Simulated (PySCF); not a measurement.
C$_{2}$H$_{9}$NOSi$_{2}$: NMR shielding calculation

System: C$_{2}$H$_{9}$NOSi$_{2}$.
Method: GIAO WP04/pcSseg-1 NMR shielding, non-relativistic, IEF-PCM acetone (PySCF 2.14.0).

The geometry comes from this level: GFN2-xTB. Figures and captions count atoms from 1; the log counts them from 0 in places.

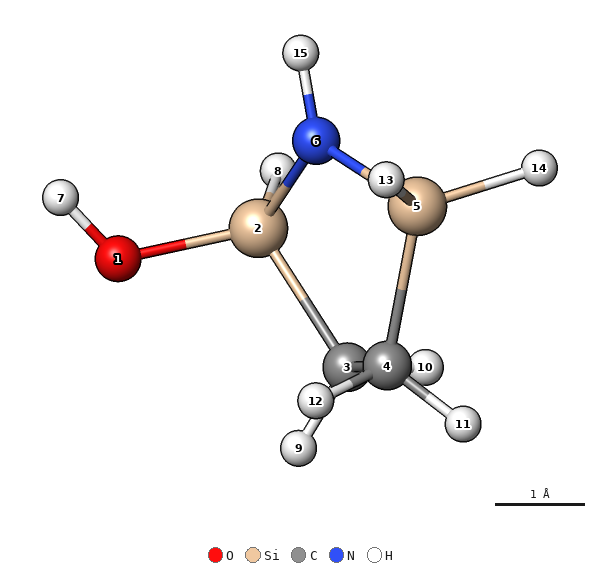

*The input geometry (ball-and-stick view, seen at a tilt; atoms are numbered from 1 in the order of the input).*

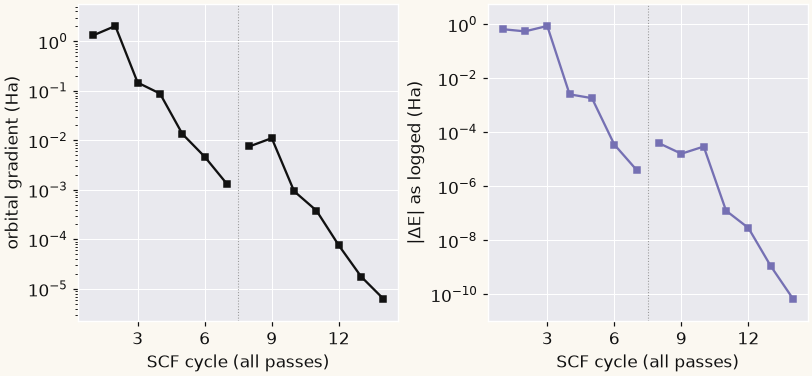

*Convergence of the self-consistent field: orbital gradient and size of the energy change against the SCF cycle. The dotted line marks the change from a coarse to the final integration grid.*

The first 7 cycles use a coarse grid, the final grid takes over at cycle 8, and the field converges after 14 cycles in all.

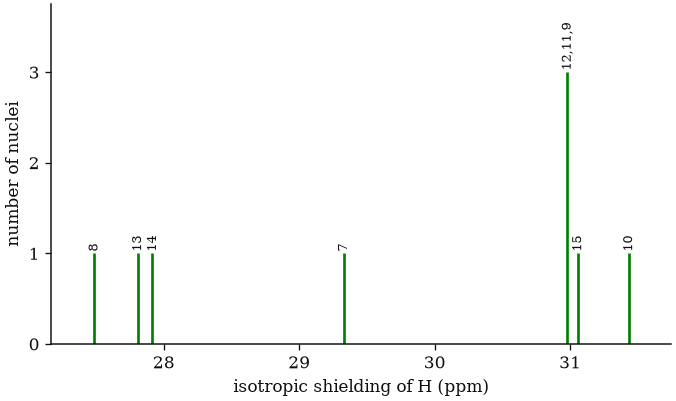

*Isotropic shieldings of the hydrogen nuclei in this fixed geometry, labelled by atom number; shielding grows to the right, so chemical shift grows to the left.*

The least shielded is H8 (27.5 ppm), the most shielded H10 (31.4 ppm).

The input that produced these results follows, with the program's output.

**The input**
```
{"job": {"xc": "WP04", "basis": "pcSseg-1", "solvent": "acetone", "kind": "nmr", "pop": false}, "charge": 0, "multiplicity": 1}
O     -2.169497     0.873425     0.968267
Si    -1.067528     0.879455    -0.230477
C     -0.726039    -0.910158    -0.746778
C      0.510634    -1.418227     0.006267
Si     1.725189     0.022658     0.244548
N      0.538421     1.280558     0.293841
H     -2.294993     1.632272     1.531202
H     -1.489572     1.800859    -1.287269
H     -1.576587    -1.569745    -0.577467
H     -0.524425    -0.930382    -1.818374
H      0.950741    -2.271077    -0.511769
H      0.199761    -1.779997     0.987573
H      2.466055    -0.018630     1.509676
H      2.649658     0.188942    -0.886477
H      0.803770     2.228038     0.495326
```

The first line tells a small driver script what to run in PySCF; the rest is the geometry in Å.

Command:
```bash
OMP_NUM_THREADS=1 python <driver script> task.json out
```

**The program's output**
```
coarse grid: 13152 points
cycle   1  E = -801.5978265320  dE =  6.560e-01  |g| = 1.307e+00  |ddm| = 3.609e+00
cycle   2  E = -801.0541030681  dE =  5.437e-01  |g| = 2.034e+00  |ddm| = 2.800e+00
cycle   3  E = -801.9156979996  dE = -8.616e-01  |g| = 1.462e-01  |ddm| = 2.127e+00
cycle   4  E = -801.9182324270  dE = -2.534e-03  |g| = 8.772e-02  |ddm| = 1.671e-01
cycle   5  E = -801.9200621946  dE = -1.830e-03  |g| = 1.344e-02  |ddm| = 7.698e-02
cycle   6  E = -801.9200971379  dE = -3.494e-05  |g| = 4.650e-03  |ddm| = 1.314e-02
cycle   7  E = -801.9201011260  dE = -3.988e-06  |g| = 1.305e-03  |ddm| = 4.233e-03
final grid: 116816 points
cycle   8  E = -801.9760323798  dE = -3.924e-05  |g| = 7.510e-03  |ddm| = 2.430e-02
cycle   9  E = -801.9760163949  dE =  1.598e-05  |g| = 1.105e-02  |ddm| = 1.538e-02
cycle  10  E = -801.9760459037  dE = -2.951e-05  |g| = 9.372e-04  |ddm| = 9.098e-03
cycle  11  E = -801.9760460282  dE = -1.244e-07  |g| = 3.800e-04  |ddm| = 9.045e-04
cycle  12  E = -801.9760460567  dE = -2.851e-08  |g| = 7.548e-05  |ddm| = 3.290e-04
cycle  13  E = -801.9760460578  dE = -1.105e-09  |g| = 1.765e-05  |ddm| = 8.352e-05
cycle  14  E = -801.9760460579  dE = -6.708e-11  |g| = 6.253e-06  |ddm| = 1.955e-05
converged SCF energy = -801.9760460579

GIAO shielding tensors (ppm)
atom      isotropic    diamagn.    paramagn.     s11        s22        s33       span
  0 O      279.888     391.541    -111.653    251.247    289.394    299.023     47.776
  1 Si     361.294     882.252    -520.957    334.462    357.536    391.886     57.424
  2 C      164.136     255.500     -91.364    158.321    164.974    169.113     10.792
  3 C      166.991     253.731     -86.740    155.382    166.640    178.951     23.569
  4 Si     366.667     882.566    -515.898    330.128    357.563    412.310     82.182
  5 N      222.377     329.486    -107.110    188.053    229.398    249.679     61.626
  6 H       29.327      30.447      -1.120     21.491     23.733     42.757     21.266
  7 H       27.485      30.206      -2.721     23.617     25.286     33.553      9.935
  8 H       30.986      31.125      -0.139     26.568     28.581     37.809     11.241
  9 H       31.432      32.150      -0.717     26.920     29.120     38.257     11.337
 10 H       30.978      30.293       0.684     26.037     28.452     38.445     12.408
 11 H       30.972      32.551      -1.579     26.740     28.501     37.674     10.934
 12 H       27.806      30.214      -2.408     24.412     25.369     33.638      9.226
 13 H       27.916      30.419      -2.503     24.480     25.286     33.982      9.502
 14 H       31.056      31.957      -0.901     23.367     27.325     42.476     19.110
```

**Results in brief**

- outcome: converged
- total energy: −801.976046 hartree
- HOMO: −8.27 eV
- LUMO: −0.66 eV
- dipole moment: 1.65 D
- isotropic shielding, O: 279.9 ppm
- isotropic shielding, Si: 361.3 to 366.7 ppm
- isotropic shielding, C: 164.1 to 167.0 ppm
- isotropic shielding, N: 222.4 ppm
- isotropic shielding, H: 27.5 to 31.4 ppm
- hardware: 1 CPU thread, shared host
- wall time: 17 s
- peak memory: 0.92 GiB

Hardware used: one thread of Intel Xeon at 2.8 GHz. The machine was shared with other jobs.
